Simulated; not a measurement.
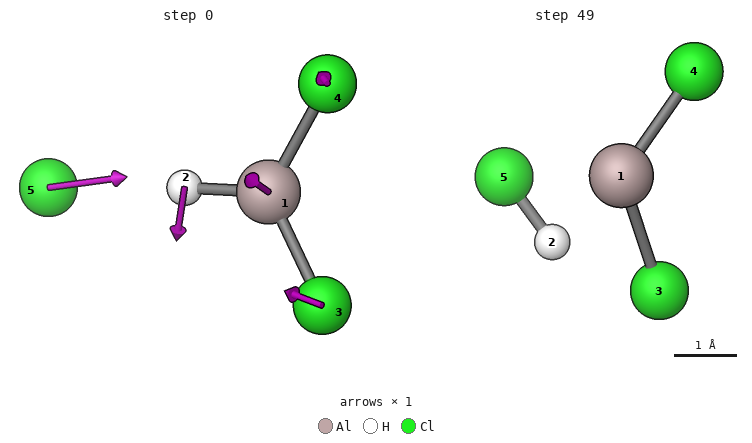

The structure of AlHCl₃ (multiplicity 2) before (left) and after (right) a relaxation, at one scale. The purple arrows give the displacements, at their true length.

The picture is a ball-and-stick view, seen at a tilt.

The run was meant to prepare an end point of a later path (reaction) calculation, from a guessed geometry; whether the relaxed structure still is that end point isn't judged here.

The calculation used an electronic-structure code, UKS PBE-D4/def2-SVP. Set-up: collinear spin; force threshold 0.03 eV/Å; at most 50 steps.

### Describe what moved and what it gained.

The relaxation stopped without meeting its thresholds, so the last structure isn't shown to be converged. It used up its limit of 50 steps. Over 43 accepted moves (49 points after the start) the energy falls by 28.1 kcal/mol. Largest force component: 0.66 eV/Å at the start, 0.21 eV/Å at the end. The line search rejected the trial steps at points 8, 14, 33, 36, 37, 43 of the run, counted from 0. The forces were under the threshold at step 28 (counted from 0), but the run went on from there. Cl5 moves most after the best rigid fit: 1.53 Å. By element the largest moves are Cl 1.53 Å, H 1.05 Å, Al 0.86 Å. Near-neighbour distances that change, for instance: Al1–Cl5 4.128 → 2.751 Å, H2–Cl5 2.560 → 1.330 Å, Al1–H2 1.570 → 2.567 Å, Al1–Cl3 2.101 → 2.179 Å. New bonds form, among them: H2–Cl5 (2.56 → 1.33 Å). Bonds break, among them: Al1–H2 (1.57 → 2.57 Å). Bond angles that change, for instance: Cl3–Al1–Cl4 119.7° → 115.8°.

Limits of the set-up: the start holds two separate molecules, 2.6 Å apart at their closest, whose relative position is a soft coordinate.

The PBE-D4/def2-SVP relaxation behind this (5 atoms in its input) lasted 98 s of wall time on 2 threads of Arm Neoverse V1, with a peak memory of 0.16 GiB. The command was `dft run input.yaml --threads 2 --pin off --max-ram 3072MiB --backend cpu --events-out ev --progress --plain --runs-dir out`. The host was shared with other jobs. The program was a development build.
